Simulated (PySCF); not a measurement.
**C2H10OSi3 (SMILES CC(=O)[SiH]([SiH3])[SiH3]): density, localisation and related maps**

Input

```
{"job": {"kind": "uv", "xc": "CAM-B3LYP", "basis": "def2-SVPD", "nstates": 8, "ntriplets": 3}, "charge": 0, "multiplicity": 1}
C     -1.616821    -1.826968    -0.863363
C     -0.562191    -1.247317     0.038148
O     -0.098673    -1.867298     0.972961
Si     0.077954     0.534614    -0.291549
Si     2.332192     0.324392    -0.814413
Si    -0.509590     1.787496     1.575172
H     -1.243506    -1.829291    -1.885496
H     -1.883235    -2.838186    -0.562931
H     -2.496047    -1.186491    -0.831914
H     -0.695436     0.967850    -1.478762
H      2.883227     1.636889    -1.167194
H      3.113112    -0.180912     0.313766
H      2.594218    -0.560982    -1.954042
H      0.175819     1.327095     2.781888
H     -1.947832     1.778552     1.862637
H     -0.130790     3.189502     1.370825
```

Run with:

```sh
OMP_NUM_THREADS=1 python probes_run.py task.json out
```

Geometry: GFN2-xTB.

Level of theory: CAM-B3LYP/def2-SVPD, SCF density, gas phase (PySCF 2.14.0).

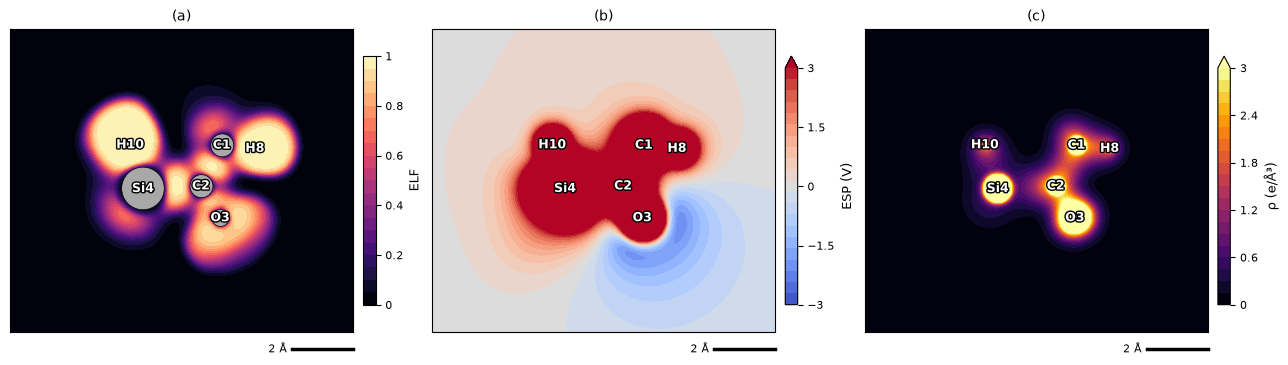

Figure 1. (a) electron localisation function; (b) molecular electrostatic potential; (c) electron density on the plane of atoms C1, C2 and Si4. Grey discs cover the atomic cores in the ELF map.

> What do the fields say about this system?

- The section cuts through C, O, Si and H sites.
- C–O (1.21 Å): ρ is about 3.3 e/Å³ halfway; the ELF peaks at about 0.85 between the atoms (a multiple bond).
- C–C (1.50 Å): the density is about 1.8 e/Å³ at the midpoint; the ELF peaks at about 0.95 between the atoms: a covalent bond.
- C–Si (1.92 Å): ρ at the midpoint is about 0.93 e/Å³; the ELF peaks at about 1 between the atoms (a covalent bond).
- C–H (1.09 Å): ρ is about 2 e/Å³ halfway; the ELF climbs to about 1 towards the hydrogen, as it does in any bond to H; an ordinary covalent bond to hydrogen.
- Si–H (1.48 Å): the density is about 0.76 e/Å³ at the midpoint; the ELF climbs to about 1 towards the hydrogen.
- The ELF also peaks beside O3, away from the bonds: lone-pair regions.
- In this plane, outside the dense part of the molecule, the potential is most negative (−2.0 V) near O3.

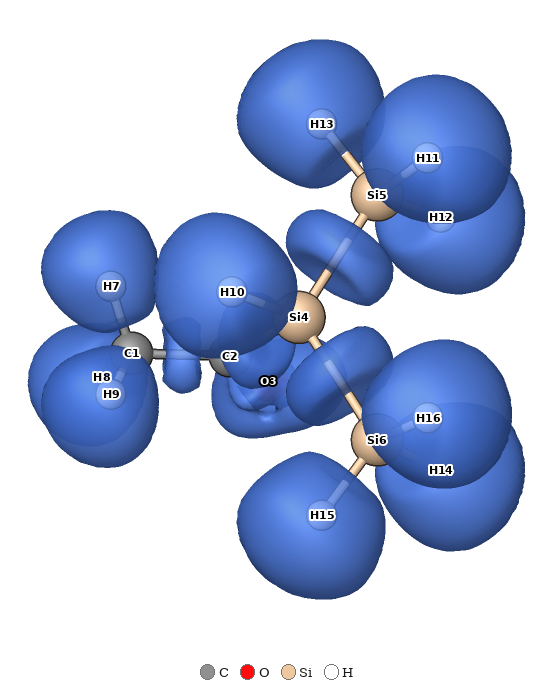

Figure 2. Isosurface of the electron localisation function at 0.75 (blue), seen at a tilt. Core shells and regions of very low density are left out.

> Where are the electrons localised?

The surface consists of one region between bonded C–C atoms (shared pairs), one region between bonded C–Si atoms (shared pairs), two regions between bonded Si–Si atoms (shared pairs), ten regions around hydrogen nuclei and one region on O in which the atom's valence shell and bonds are merged.

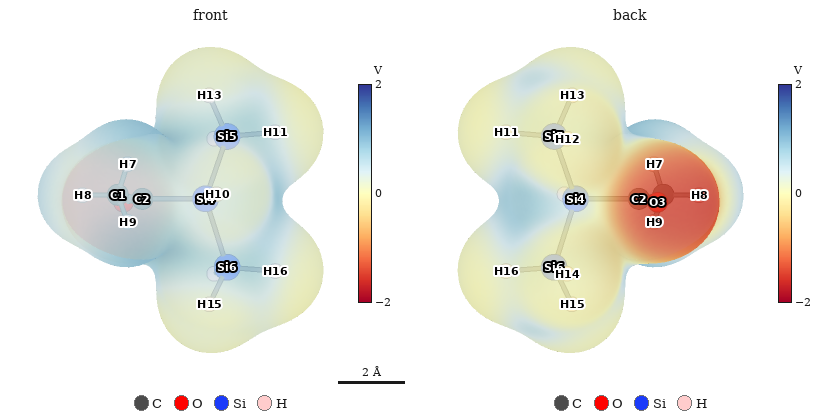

Figure 3. The molecular electrostatic potential painted on the density surface at 0.001 e/bohr³, seen from the front and from behind; the colour scale runs from red (negative) to blue (positive).

> Describe the electrostatic potential map.

The most negative region (about −1.5 V) lies over O3, the most positive (about +0.9 V) over C2, Si4, H7 and H9. O3 is a likely acceptor of a hydrogen bond.

> How polar is the molecule by this calculation?

Its dipole moment is 2.51 D.

Timing: the TDDFT CAM-B3LYP/def2-SVPD run behind this (16 atoms in its input) took 52 s of wall time on one thread of Arm Neoverse V2, with a peak memory of 0.98 GiB. The host was shared, so the time is rough.
